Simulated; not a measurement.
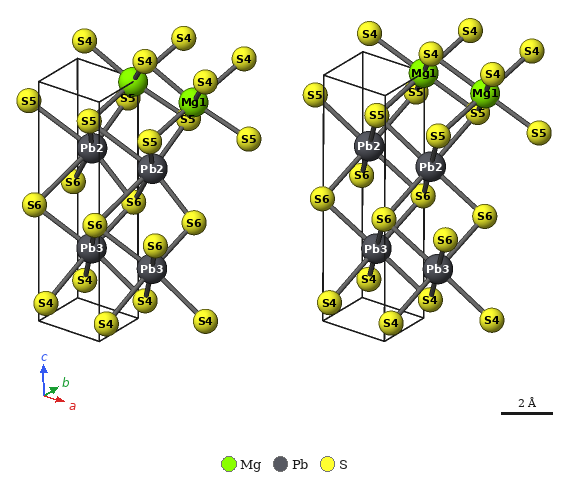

Two geometries of crystalline MgPb2S3 (built on the CaSm2S3-164 type type), drawn at one scale. One is the start of a relaxation, the other its converged end. The picture is a ball-and-stick view of the cell of the calculation, repeated 2 × 1 × 1 with one cell outlined, seen slightly off an axis.

Method: DFT, PBEsol, plane waves, PAW. Set-up: plane-wave cutoff 420 eV; k-point mesh 6 × 6 × 2; occupations fermi dirac; smearing width 0.05 eV; no spin polarisation; cell and atoms relaxed; force threshold 0.01 eV/Å; at most 120 steps.

> Which geometry has the lower energy?

The right one is the relaxed one. Case: shaken. After 5 accepted moves (6 points after the start) the energy has fallen by 130 meV per atom. Largest force component: 1.6 eV/Å at the start, 0.0013 eV/Å at the end. Pressure: 6.46 GPa at the start and 0.00 GPa at the end. The SCF was repeated once at an unchanged geometry on a basis and grid sized afresh for the cell, which shifted the energy by 0.1 meV per atom at most. The atom that moves furthest relative to the cell is Pb2 (0.37 Å in a general direction near [−2 −1 0]). Largest moves by element: Pb 0.37 Å, Mg 0.24 Å, S 0.20 Å. Cell: a 3.938 → 3.992 Å (+1.4 %), b 3.956 → 3.992 Å (+0.9 %), c 9.711 → 9.973 Å (+2.7 %), β 90.3° → 90.0°, γ 120.3° → 120.0°. Volume +5.4 %. Near-neighbour distances that change, for instance: Pb2–S6 3.285 → 2.913 Å, Pb2–S5 2.588 → 2.949 Å, Pb3–S6 2.587 → 2.913 Å, Pb2–S5 (another image) 2.694 → 2.949 Å. Among the angles between lasting bonds that change: S5–Pb2–S6 163.6° → 179.1°, Pb2–S6–Pb3 165.0° → 180.0°, S5–Pb2–S6 108.3° → 94.2°. The space group (tolerance 0.01 Å) goes from P1 (No. 1) to P-3m1 (No. 164). The run took 62 s on 2 threads of Arm Neoverse V2, with other jobs on the host, peak memory 0.47 GiB.
